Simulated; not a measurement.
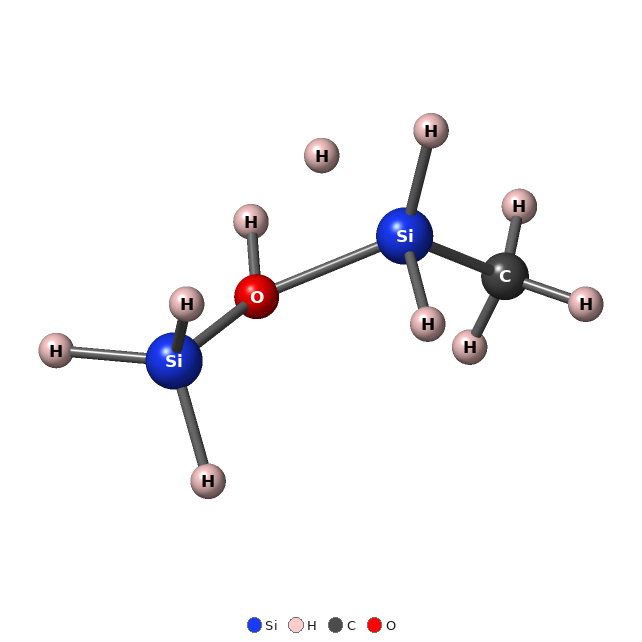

Sticks follow a distance rule. Harmonic vibrations computed with RKS PBE0-D4/def2-TZVP at a stationary point of the same level.

Is this a minimum or a saddle point?

A first-order saddle point: one imaginary frequency, 1059i cm⁻¹.

List the wavenumbers.

36 modes: 1059i, 52, 71, 93, 110, 150, 391, 460, 500, 697, 702, 725, 779, 814, 830, 899, 947, 950, 963, 995, 1028, 1077, 1155, 1270, 1446, 1450, 1597, 2042, 2185, 2192, 2254, 2259, 2266, 3049, 3128, 3150 cm⁻¹.

The PBE0-D4/def2-TZVP vibrational analysis behind this (14 atoms in its input) needed 1.9 min (wall time) on 8 threads of Arm Neoverse V1. The host was shared, so the time is rough. The program was a development build.
